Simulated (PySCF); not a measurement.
# Run report: C₄H₉NO, NMR shielding calculation

- system: C₄H₉NO, SMILES CC(C)C(N)=O
- method: GIAO WP04/pcSseg-1 NMR shielding, non-relativistic, IEF-PCM chloroform (PySCF 2.14.0)

The geometry comes from this level: PBE0-D3(BJ)/def2-SVP. It belongs to a series of runs on one base structure; here: solvent chloroform. Figures and captions count atoms from 1; the log counts them from 0 in places.

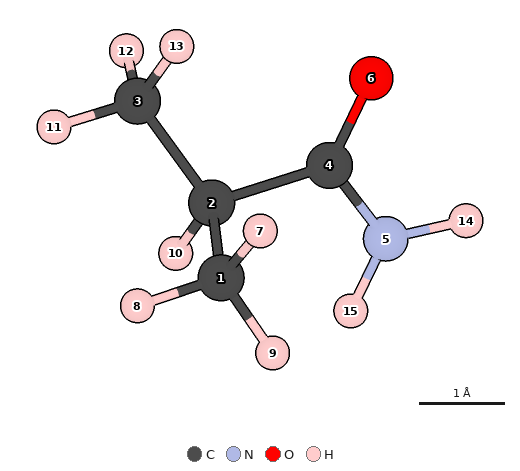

*The structure as given in the input (ball-and-stick view, seen at an oblique angle; atoms are numbered from 1 in the order of the input).*

## The input
```
{"job": {"kind": "nmr", "xc": "WP04", "basis": "pcSseg-1", "solvent": "chloroform", "pop": false}, "charge": 0, "multiplicity": 1}
C     -0.727443    -1.319117     0.299423
C     -0.100889    -0.005424    -0.174475
C     -1.155781     1.030508    -0.526383
C      0.813759     0.527718     0.926568
N      2.078073     0.027050     0.916417
O      0.432430     1.309535     1.772857
H     -1.315078    -1.151114     1.215273
H     -1.401929    -1.727870    -0.468349
H      0.035614    -2.079974     0.523352
H      0.517770    -0.215682    -1.065746
H     -1.860054     0.634330    -1.273092
H     -0.701206     1.946835    -0.930706
H     -1.714608     1.313168     0.377365
H      2.709412     0.298208     1.658573
H      2.397789    -0.617140     0.209029
```

The first line tells a small driver script what to run in PySCF; the rest is the geometry in Å.

Run on 1 CPU thread, shared host.

Command:
```bash
OMP_NUM_THREADS=1 python <driver script> task.json out
```

## What the program printed
```
coarse grid: 12072 points
cycle   1  E = -294.2633376247  dE =  6.464e-01  |g| = 1.189e+00  |ddm| = 3.338e+00
cycle   2  E = -293.4894050794  dE =  7.739e-01  |g| = 2.233e+00  |ddm| = 2.916e+00
cycle   3  E = -294.4881788974  dE = -9.988e-01  |g| = 4.557e-01  |ddm| = 2.427e+00
cycle   4  E = -294.5302267043  dE = -4.205e-02  |g| = 1.192e-01  |ddm| = 3.602e-01
cycle   5  E = -294.5326308895  dE = -2.404e-03  |g| = 4.616e-02  |ddm| = 8.200e-02
cycle   6  E = -294.5330994324  dE = -4.685e-04  |g| = 9.622e-03  |ddm| = 3.815e-02
cycle   7  E = -294.5331186071  dE = -1.917e-05  |g| = 2.804e-03  |ddm| = 8.225e-03
cycle   8  E = -294.5331203261  dE = -1.719e-06  |g| = 5.625e-04  |ddm| = 2.667e-03
final grid: 115384 points
cycle   9  E = -294.5971582009  dE = -4.510e-05  |g| = 1.168e-02  |ddm| = 3.028e-02
cycle  10  E = -294.5970857763  dE =  7.242e-05  |g| = 2.252e-02  |ddm| = 2.137e-02
cycle  11  E = -294.5971848902  dE = -9.911e-05  |g| = 3.321e-03  |ddm| = 1.563e-02
cycle  12  E = -294.5971871045  dE = -2.214e-06  |g| = 1.985e-04  |ddm| = 2.294e-03
cycle  13  E = -294.5971871101  dE = -5.574e-09  |g| = 1.404e-04  |ddm| = 2.778e-04
cycle  14  E = -294.5971871144  dE = -4.340e-09  |g| = 2.721e-05  |ddm| = 1.040e-04
cycle  15  E = -294.5971871145  dE = -1.202e-10  |g| = 1.254e-05  |ddm| = 2.555e-05
```

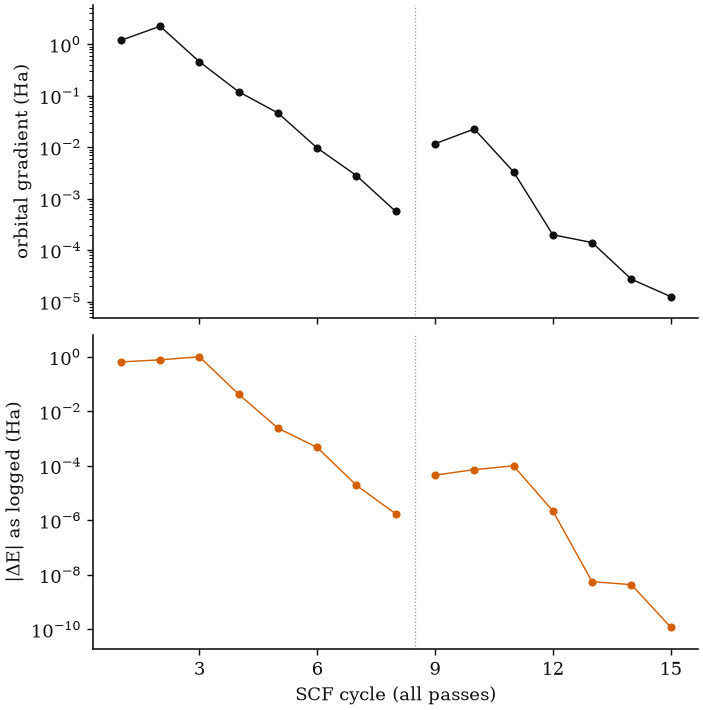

*Convergence of the self-consistent field: orbital gradient and size of the energy change against the SCF cycle. The dotted line marks the change from a coarse to the final integration grid.*

The first 8 cycles use a coarse grid, the final grid takes over at cycle 9, and the field converges after 15 cycles in all.

```
converged SCF energy = -294.5971871145

GIAO shielding tensors (ppm)
atom      isotropic    diamagn.    paramagn.     s11        s22        s33       span
  0 C      148.406     248.213     -99.807    131.470    142.260    171.488     40.019
  1 C      132.910     250.626    -117.716    120.558    127.539    150.632     30.074
  2 C      152.719     247.581     -94.862    140.691    147.465    170.001     29.310
  3 C       -8.894     250.341    -259.235    -94.776    -13.774     81.866    176.643
  4 N      132.501     324.078    -191.577     32.134    141.086    224.282    192.147
  5 O      -46.466     404.999    -451.465   -310.920   -172.506    344.028    654.948
  6 H       30.461      30.657      -0.195     27.314     28.982     35.088      7.773
  7 H       30.444      30.346       0.098     26.765     28.357     36.210      9.445
  8 H       30.316      30.764      -0.448     26.210     28.984     35.754      9.544
  9 H       29.557      34.398      -4.841     26.491     28.916     33.264      6.773
 10 H       30.805      30.236       0.568     26.908     28.959     36.547      9.639
 11 H       30.573      30.238       0.336     26.772     28.144     36.804     10.033
 12 H       30.093      30.867      -0.774     26.803     28.881     34.597      7.794
 13 H       26.768      29.095      -2.327     22.744     22.957     34.603     11.859
 14 H       26.266      32.968      -6.702     22.005     25.595     31.199      9.194
```

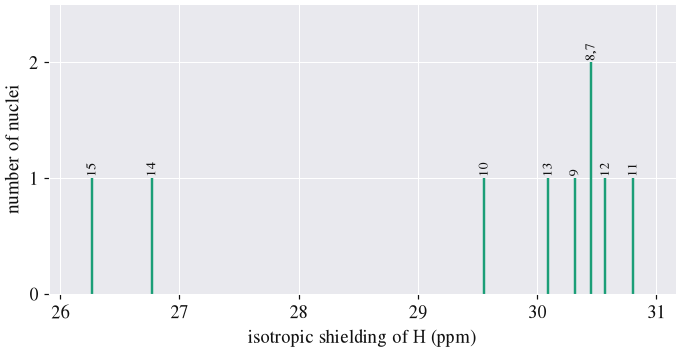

*Isotropic shieldings of the hydrogen nuclei in this fixed geometry, labelled by atom number; shielding grows to the right, so chemical shift grows to the left.*

The least shielded is H15 (26.3 ppm), the most shielded H11 (30.8 ppm).

## Results in brief

```json
{"quantity": "outcome", "value": "converged"}
{"quantity": "total energy", "value": "−294.597187 hartree"}
{"quantity": "HOMO", "value": "−8.48 eV"}
{"quantity": "LUMO", "value": "−1.48 eV"}
{"quantity": "dipole moment", "value": "4.65 D"}
{"quantity": "isotropic shielding, C", "value": "−8.9 to 152.7 ppm"}
{"quantity": "isotropic shielding, N", "value": "132.5 ppm"}
{"quantity": "isotropic shielding, O", "value": "−46.5 ppm"}
{"quantity": "isotropic shielding, H", "value": "26.3 to 30.8 ppm"}
{"quantity": "wall time", "value": "12 s"}
{"quantity": "peak memory", "value": "0.88 GiB"}
```

Hardware: one thread of Arm Neoverse V2. The machine was shared with other jobs.
